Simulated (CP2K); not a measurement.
# HF/3-21G run of C3H7Br (1-bromopropane)

What is the energy change on altering one bond length of C3H7Br (1-bromopropane) at HF/3-21G? 

The calculation is run with CP2K 2026.2.

7 further runs of the same task are left out: 3 that didn't finish, 4 set aside as unsound or not needed.

### Step 1. The structure to begin with

C3H7Br has 11 atoms, charge 0, and is taken as a singlet. As SMILES, `CCCBr`. The shape is that of a PBE0-D4/def2-TZVP optimisation. This is one conformer, not always the lowest.

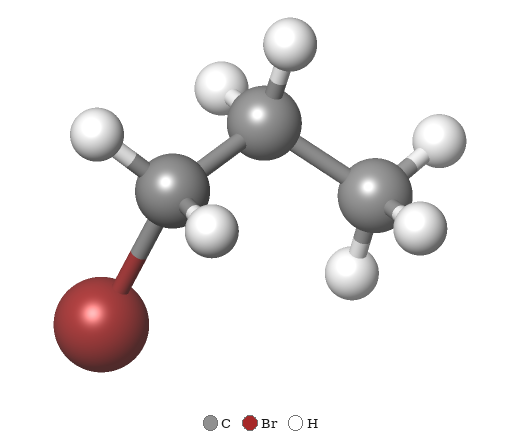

The structure, seen from a chosen angle (carbon grey, bromine red, hydrogen white).

### Step 2. The energy at HF/3-21G

Contents of gas.inp:

```
&global
  project gas
  run_type ENERGY
  print_level MEDIUM
&end global
&force_eval
  method Quickstep
  &dft
    basis_set_file_name ./3_21g.basis
    potential_file_name POTENTIAL
    charge 0
    multiplicity 1
    ! Quickstep
    &qs
      method GAPW
      eps_default 1.0E-10
    &end qs
    ! real-space grids
    &mgrid
      cutoff 280
      rel_cutoff 50
      ngrids 4
    &end mgrid
    &poisson
      periodic NONE
      poisson_solver MULTIPOLE
    &end poisson
    ! self-consistent field
    &scf
      scf_guess ATOMIC
      eps_scf 1.0E-07
      max_scf 150
      added_mos 3
      &diagonalization
        algorithm STANDARD
      &end diagonalization
      &mixing
        method DIRECT_P_MIXING
        alpha 0.4
      &end mixing
    &end scf
    ! functional
    &xc
      &xc_functional NONE
      &end xc_functional
      &hf
        fraction 1
        &screening
          eps_schwarz 1.0E-10
          screen_on_initial_p F
        &end screening
        &interaction_potential
          potential_type COULOMB
        &end interaction_potential
        &memory
          max_memory 1050
        &end memory
      &end hf
    &end xc
    ! extra output
    &print
      &moments
        periodic F
        reference COM
        max_moment 1
      &end moments
      &mo ON
        energies T
        occupation_numbers T
        ndigits 6
        &each
          qs_scf 0
        &end each
        add_last NUMERIC
      &end mo
      &lowdin ON
      &end lowdin
      &hirshfeld OFF
      &end hirshfeld
    &end print
  &end dft
  ! atoms, cell and kinds
  &subsys
    &cell
      abc [angstrom] 9.9 10.7 10.7
      periodic NONE
    &end cell
    &coord
      C     -0.555400     1.176300     0.174600
      C     -0.232700    -0.258200     0.548300
      C      0.751200    -0.933400    -0.376500
      Br     0.042600    -1.165200    -2.181600
      H     -1.020500     1.228900    -0.811600
      H     -1.242800     1.621500     0.896400
      H      0.349400     1.789900     0.151000
      H     -1.148000    -0.854800     0.598800
      H      0.212600    -0.288200     1.551000
      H      1.664500    -0.352300    -0.499500
      H      1.004600    -1.937400    -0.042700
    &end coord
    &topology
      &center_coordinates
      &end center_coordinates
    &end topology
    &kind C
      basis_set 3-21G
      potential ALL
      lebedev_grid 194
      radial_grid 100
    &end kind
    &kind Br
      basis_set 3-21G
      potential ALL
      lebedev_grid 194
      radial_grid 100
    &end kind
    &kind H
      basis_set 3-21G
      potential ALL
      lebedev_grid 194
      radial_grid 100
    &end kind
  &end subsys
&end force_eval
```

Command:

```console
$ OMP_NUM_THREADS=1 cp2k.psmp -i gas.inp > gas.out 2>&1
```

Log:

```text
CP2K| version string:                                       CP2K version 2026.2
[...]
 GLOBAL| Method name                                                        CP2K
[...]
 GLOBAL| Run type                                                         ENERGY
[...]
 DFT| Spin restricted Kohn-Sham (RKS) calculation                            RKS
 DFT| Multiplicity                                                             1
[...]
 DFT| Charge                                                                   0
[...]
 QS| Method:                                                                GAPW
[...]
 QS| Density cutoff [a.u.]:                                                140.0
[...]
 QS| Relative density cutoff [a.u.]:                                        25.0
[...]
                             - Atoms:                                         11
[...]
                             - Spherical basis functions:                     63
[...]
 Number of electrons:                                                         60
[...]
     1 P_Mix/Diag. 0.40E+00    1.5     0.44151739     -2678.2938428898 -2.68E+03
[...]
    16 DIIS/Diag.  0.27E-07    0.3     0.00000001     -2677.0929588817 -1.36E-12
  *** SCF run converged in    16 steps ***
[...]
  Overlap energy of the core charge distribution:               0.00000606832390
  Self energy of the core charge distribution:               -788.34379741524094
  Core Hamiltonian energy:                                  -2081.27766463926082
  Hartree energy:                                             153.03846300912028
  Exchange-correlation energy:                                  0.00000000000000
  Hartree-Fock Exchange energy:                              -107.66133359364392
[...]
                     Mulliken Population Analysis
 #  Atom  Element  Kind  Atomic population                           Net charge
       1     C        1          6.582264                             -0.582264
       2     C        1          6.428622                             -0.428622
       3     C        1          6.632840                             -0.632840
       4     Br       2         34.977101                              0.022899
       5     H        3          0.775635                              0.224365
       6     H        3          0.792343                              0.207657
       7     H        3          0.801694                              0.198306
       8     H        3          0.769961                              0.230039
       9     H        3          0.775011                              0.224989
      10     H        3          0.734450                              0.265550
      11     H        3          0.730078                              0.269922
 # Total charge                             60.000000                 -0.000000
[...]
  Dipole moment [Debye]
    X=  0.6025141E+00 Y=  0.4078507E+00 Z=  0.2151928E+01  Total=      2.2715985
 ENERGY| Total FORCE_EVAL ( QS ) energy [hartree]          -2677.092958881667982
[...]
```

It took 6.9 s on 1 thread of Arm Neoverse V1, shared host; peak memory 0.54 GiB.

### Step 3. The distorted shape, same level

Contents of qs.inp:

```
&global
  project_name qs
  run_type ENERGY
  print_level MEDIUM
&end global

&force_eval
  method QS
  &dft
    basis_set_file_name ./3_21g.basis
    potential_file_name POTENTIAL
    &qs
      method GAPW
      eps_default 1.0E-10
    &end qs
    &mgrid
      cutoff 280
      rel_cutoff 50
      ngrids 4
    &end mgrid
    &poisson
      periodic NONE
      poisson_solver MULTIPOLE
    &end poisson
    &scf
      scf_guess ATOMIC
      eps_scf 1.0E-07
      max_scf 80
      added_mos 3
      &diagonalization
        algorithm STANDARD
      &end diagonalization
      &mixing
        method DIRECT_P_MIXING
        alpha 0.4
      &end mixing
    &end scf
    &xc
      &xc_functional NONE
      &end xc_functional
      &hf
        fraction 1
        &screening
          eps_schwarz 1.0E-10
        &end screening
        &memory
          max_memory 1050
        &end memory
      &end hf
    &end xc
    &print
      &moments
        periodic F
        reference COM
        max_moment 1
      &end moments
      &mo ON
        energies T
        occupation_numbers T
        ndigits 6
        &each
          qs_scf 0
        &end each
        add_last NUMERIC
      &end mo
      &lowdin ON
      &end lowdin
      &hirshfeld OFF
      &end hirshfeld
    &end print
  &end dft
  &subsys
    &cell
      abc 11.1 11.5 11.8
      periodic NONE
    &end cell
    &coord
      C     -1.736112     1.986562     1.284390
      C     -1.413412     0.552062     1.658090
      C      0.751200    -0.933400    -0.376500
      Br     0.042600    -1.165200    -2.181600
      H     -2.201212     2.039162     0.298190
      H     -2.423512     2.431762     2.006190
      H     -0.831312     2.600162     1.260790
      H     -2.328712    -0.044538     1.708590
      H     -0.968112     0.522062     2.660790
      H      1.664500    -0.352300    -0.499500
      H      1.004600    -1.937400    -0.042700
    &end coord
    &topology
      &center_coordinates
      &end center_coordinates
    &end topology
    &kind C
      basis_set 3-21G
      potential ALL
      lebedev_grid 194
      radial_grid 100
    &end kind
    &kind Br
      basis_set 3-21G
      potential ALL
      lebedev_grid 194
      radial_grid 100
    &end kind
    &kind H
      basis_set 3-21G
      potential ALL
      lebedev_grid 194
      radial_grid 100
    &end kind
  &end subsys
&end force_eval
```

Command:

```console
$ OMP_NUM_THREADS=1 cp2k.psmp qs.inp > qs.out
```

Log (excerpt; [...] marks lines left out):

```text
CP2K| version string:                                       CP2K version 2026.2
[...]
 GLOBAL| Method name                                                        CP2K
[...]
 GLOBAL| Run type                                                         ENERGY
[...]
 DFT| Spin restricted Kohn-Sham (RKS) calculation                            RKS
 DFT| Multiplicity                                                             1
[...]
 DFT| Charge                                                                   0
[...]
 QS| Method:                                                                GAPW
[...]
 QS| Density cutoff [a.u.]:                                                140.0
[...]
 QS| Relative density cutoff [a.u.]:                                        25.0
[...]
                             - Atoms:                                         11
[...]
                             - Spherical basis functions:                     63
[...]
 Number of electrons:                                                         60
[...]
     1 P_Mix/Diag. 0.40E+00    1.5     0.43345995     -2677.4984712482 -2.68E+03
[...]
    20 DIIS/Diag.  0.36E-07    0.4     0.00000002     -2676.8352474491 -5.00E-12
  *** SCF run converged in    20 steps ***
[...]
  Overlap energy of the core charge distribution:               0.00000597578999
  Self energy of the core charge distribution:               -788.34379741524094
  Core Hamiltonian energy:                                  -2081.83603818911797
  Hartree energy:                                             153.59559551494669
  Exchange-correlation energy:                                  0.00000000000000
  Hartree-Fock Exchange energy:                              -107.35554302451912
[...]
                     Mulliken Population Analysis
 #  Atom  Element  Kind  Atomic population                           Net charge
       1     C        1          6.660333                             -0.660333
       2     C        1          6.316806                             -0.316806
       3     C        1          6.675568                             -0.675568
       4     Br       2         34.999572                              0.000428
[...]
  Dipole moment [Debye]
    X= -0.1041719E+01 Y=  0.1856521E+01 Z=  0.3547083E+01  Total=      4.1368642
 ENERGY| Total FORCE_EVAL ( QS ) energy [hartree]          -2676.835247449076633
[...]
```

Wall time 12 s (1 thread of Arm Neoverse V1, shared host); peak memory 0.72 GiB.

### Step 4. Results

At HF/3-21G:

| quantity | value |
| --- | --- |
| first shape: total energy | -2677.09296 Eh |
| first shape: dipole moment | 2.27 D |
| first shape: HOMO energy | -10.43 eV |
| first shape: LUMO energy | 4.91 eV |
| first shape: HOMO–LUMO gap | 15.34 eV |
| distorted shape: total energy | -2676.83525 Eh |
| distorted shape: dipole moment | 4.14 D |
| distorted shape: HOMO energy | -6.99 eV |
| distorted shape: LUMO energy | -0.33 eV |
| distorted shape: HOMO–LUMO gap | 6.66 eV |
| energy change with the C2–C3 bond stretched from 1.510 to 3.321 Å | 7.013 eV |

What this shows: One bond (distorted shape) is far stretched, which a spin-restricted single reference describes badly; a broken-symmetry solution may lie lower. With the C2–C3 bond stretched from 1.510 to 3.321 Å the energy rises by 7.01 eV (677 kJ/mol). The first shape isn't relaxed at this level, so the change isn't measured from a minimum. A restricted reference can't describe the breaking bond well at this length.
